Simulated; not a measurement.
# CH6Al2O: atomisation energy, by script

How much energy holds CH6Al2O together? Wanted for CH6Al2O: an atomisation energy. SMILES: [AlH2][CH2][O][AlH2].

Computed with an electronic-structure code, driven from Python. Level of theory: PBE0/def2-SVPD.

## Step 1: The system

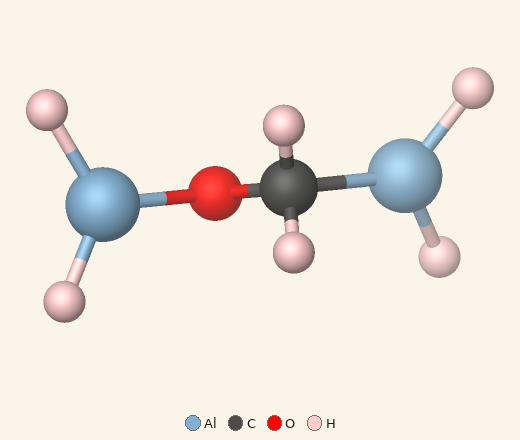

The starting structure, viewed from a chosen angle; aluminium light blue, carbon dark grey, oxygen red, hydrogen pink.

No structure file is read: the coordinates are typed or built in the script.

## Step 2: The script

tae_ch6al2o.py reads:

```python
"""Atomisation energy of CH6Al2O at the given geometry."""

from collections import Counter

import dft

BASIS = "def2-SVPD"
XC = "PBE0"


def total_energy(molecule, charge=0, unpaired=0):
    calc = molecule.calculation().basis(gaussian=BASIS).functional(XC)
    if charge:
        calc = calc.charge(charge)
    if unpaired:
        calc = calc.spin("collinear", total=unpaired)
    return calc.run(threads=1).report["free_energy_ev"]

geometry_ang = [
    ("Al", (-0.9608, 1.9299, 0.2845)),
    ("C", (0.2046, 0.4057, 0.1033)),
    ("O", (-0.5932, -0.7215, -0.224)),
    ("Al", (0.6231, -2.1892, -0.3778)),
    ("H", (-1.0905, 2.7676, 1.6344)),
    ("H", (-1.9036, 2.4414, -0.9724)),
    ("H", (0.9611, 0.6455, -0.7023)),
    ("H", (0.7642, 0.3055, 1.0756)),
    ("H", (1.197, -2.5424, -1.7482)),
    ("H", (0.8812, -3.0936, 0.9298)),
]
ch6al2o = dft.Crystal.molecule()
for symbol, xyz in geometry_ang:
    ch6al2o = ch6al2o.atom(symbol, xyz)

# unpaired electrons of the ground-state atoms
unpaired = {"Al": 1, "C": 2, "O": 2, "H": 1}
counts = Counter(site.symbol for site in ch6al2o.cartesian_sites)
atom_energy = {s: total_energy(dft.Crystal.molecule().atom(s, (0, 0, 0)), 0, unpaired[s]) for s in counts}
whole = total_energy(ch6al2o, 0, 0)
for s, e in atom_energy.items():
    print(f"{s:2s} x{counts[s]}  {e:14.5f} eV")
print(f"CH6Al2O: {whole:.5f} eV")
split = sum(counts[s] * e for s, e in atom_energy.items()) - whole
print(f"atomisation energy (no zero-point term): {split:.3f} eV, {split / sum(counts.values()):.3f} eV an atom")
```

## Step 3: The calls as engine input

The engine receives this input (first run):

```yaml
crystal:
  periodic: [false, false, false]
  atoms:
    - { symbol: Al, position_ang: [0.0, 0.0, 0.0] }
basis:
  gaussian:
    orbitals: def2-SVPD
hamiltonian:
  xc: pbe0
magnetization:
  spin_polarized: true
  initial_magnetization: 1.0
```

## Step 4: Running it

Launch:

```console
> python tae_ch6al2o.py
```

What it wrote:

```text
Al x2     -6589.65067 eV
C  x1     -1027.54175 eV
O  x1     -2039.00188 eV
H  x6       -13.61361 eV
CH6Al2O: -16358.55218 eV
atomisation energy (no zero-point term): 31.026 eV, 3.103 eV an atom
```

Wall time 7.8 s (1 thread of Arm Neoverse V1, shared host); peak memory 0.29 GiB.

## Step 5: Inputs of later runs

The engine's inputs for some of the other runs:

Run 3, against run 1:

```diff
@@ -4 +4 @@
-    - { symbol: Al, position_ang: [0.0, 0.0, 0.0] }
+    - { symbol: O, position_ang: [0.0, 0.0, 0.0] }
@@ -12 +12 @@
-  initial_magnetization: 1.0
+  initial_magnetization: 2.0
```

Run 4, against run 1:

```diff
@@ -4 +4 @@
-    - { symbol: Al, position_ang: [0.0, 0.0, 0.0] }
+    - { symbol: H, position_ang: [0.0, 0.0, 0.0] }
```

Run 5, against run 1:

```diff
@@ -4 +4,10 @@
-    - { symbol: Al, position_ang: [0.0, 0.0, 0.0] }
+    - { symbol: Al, position_ang: [-0.9608, 1.9299, 0.2845] }
+    - { symbol: C, position_ang: [0.2046, 0.4057, 0.1033] }
+    - { symbol: O, position_ang: [-0.5932, -0.7215, -0.224] }
+    - { symbol: Al, position_ang: [0.6231, -2.1892, -0.3778] }
+    - { symbol: H, position_ang: [-1.0905, 2.7676, 1.6344] }
+    - { symbol: H, position_ang: [-1.9036, 2.4414, -0.9724] }
+    - { symbol: H, position_ang: [0.9611, 0.6455, -0.7023] }
+    - { symbol: H, position_ang: [0.7642, 0.3055, 1.0756] }
+    - { symbol: H, position_ang: [1.197, -2.5424, -1.7482] }
+    - { symbol: H, position_ang: [0.8812, -3.0936, 0.9298] }
@@ -10,3 +18,0 @@
-magnetization:
-  spin_polarized: true
-  initial_magnetization: 1.0
```

Lines on the test bed's own set-up are left out of the output.

## Step 6: Run by run

From the records of these 5 runs:

```
run   system  unpaired or total moment  energy (eV)  <S²>  SCF cycles  CPU time (s)
  1       Al                         1   -6589.6507  0.76          11          0.32
  2        C                         2   -1027.5418  2.00          11          0.24
  3        O                         2   -2039.0019  2.00          11          0.16
  4        H                         1     -13.6136  0.75           7          0.19
  5  CH6Al2O                   not set  -16358.5522  0.00          16           5.8
```

Totals carry meaning only in balanced differences at one level of theory.

## Step 7: Results

```
                         quantity      value
atomisation energy, no zero point  31.026 eV
                    runs compared          5
```

What this shows: Zero-point motion and spin-orbit terms of the atoms are left out, and both would lower it. 31.026 eV from the electronic energies, without the zero-point term. The geometry is a force-field or estimated start, not a minimum of this method, and the basis set is short of its limit. All parts are taken at fixed geometry, without zero-point energy.
